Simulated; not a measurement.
# BiCl₃: crystal structure

BiCl₃, orthorhombic, space group Cmcm (No. 63), a = 7.668 Å, b = 8.067 Å and c = 10.885 Å. The picture shows the structure after relaxing cell and atoms with PBE.

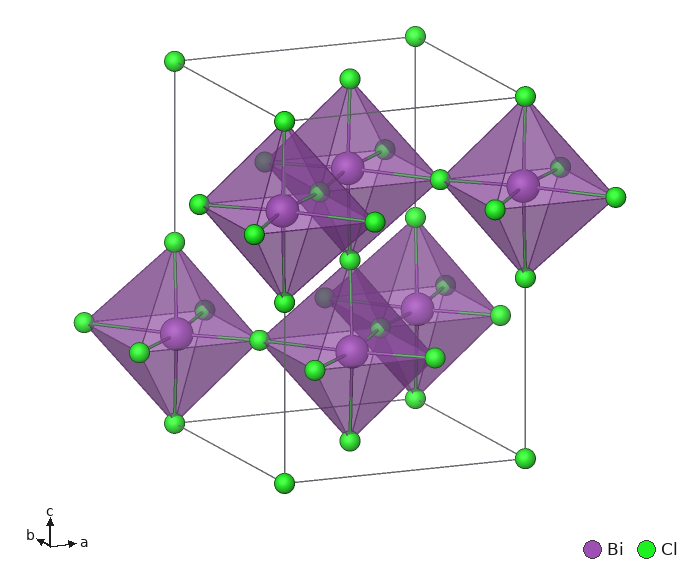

The Bi atoms sit inside the shaded polyhedra. Thin lines mark the conventional cell. Atoms beyond the cell are drawn where they complete the neighbours of those inside.

Each Bi has six Cl neighbours, four at 2.54–2.73 Å and two at 3.04 Å, at the corners of a distorted octahedron. The BiCl₆ octahedra share corners with one another. Each Cl is bound to two Bi. The bonds link all atoms into one three-dimensional net.

With 4 formula units in a cell of 673.4 Å³ the density is 3.11 g/cm³. The structure was constructed for the calculation and doesn't come from an experiment.

Cost of the run (cell relaxation, PBE, BiCl3, 8 atoms, k-mesh 6×6×4, cutoff 420 eV): 78 s of wall time on 4 threads of Arm Neoverse V2, shared host.
